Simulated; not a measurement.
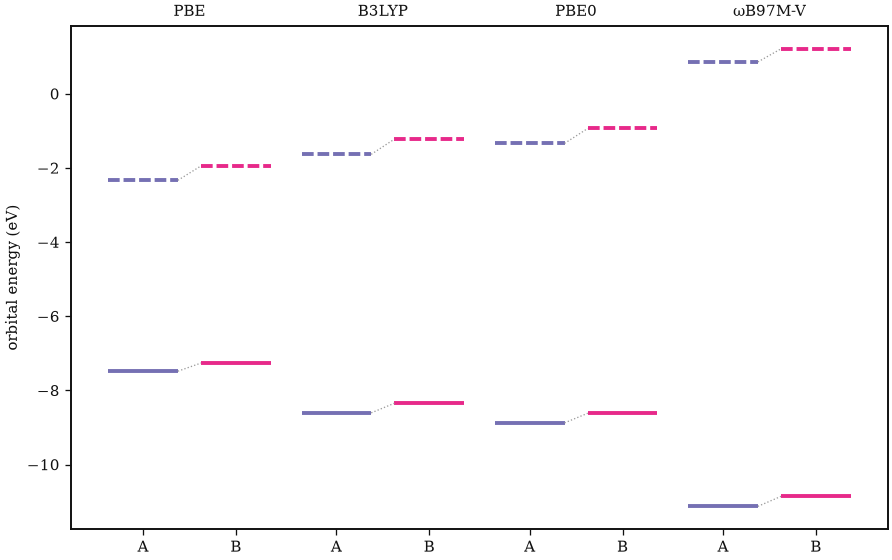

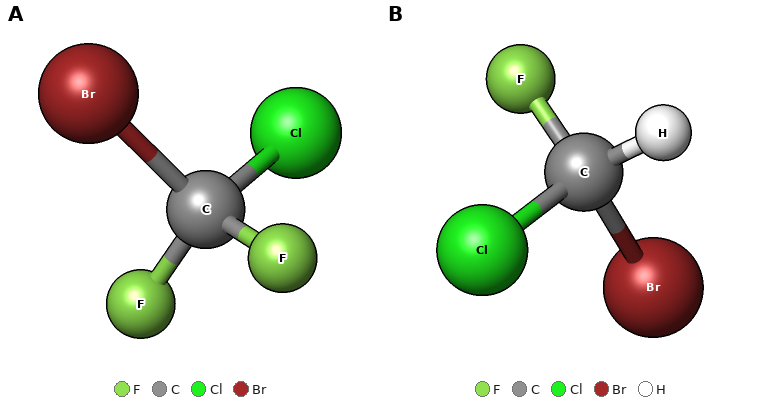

One change: A, CBrClF₂ (SMILES FC(F)(Cl)Br), becomes B, CHBrClF (SMILES F[C@@H](Cl)Br). F on C is replaced by H. HOMO (solid) and LUMO (dashed) computed in def2-TZVPP at PBE0-D4/def2-TZVP geometries, both minima by their frequencies, gas phase. Empty levels above zero depend strongly on the basis.

Q: What does the change do to HOMO and LUMO?

A: PBE: the HOMO rises by 0.22 eV, the LUMO rises by 0.39 eV, and the separation goes from 5.15 to 5.32 eV. B3LYP: the HOMO rises by 0.26 eV, the LUMO rises by 0.41 eV, and the separation goes from 6.97 to 7.12 eV. PBE0: the HOMO rises by 0.26 eV, the LUMO rises by 0.40 eV, and the separation goes from 7.54 to 7.68 eV. ωB97M-V: the HOMO rises by 0.27 eV, the LUMO rises by 0.36 eV, and the separation goes from 11.99 to 12.07 eV.

Q: Do the functionals agree on the effect?

A: They agree on the direction for both levels; the HOMO shift lies between 0.22 and 0.27 eV and the LUMO shift between 0.36 and 0.41 eV, while the separations themselves differ by up to 6.8 eV between functionals.
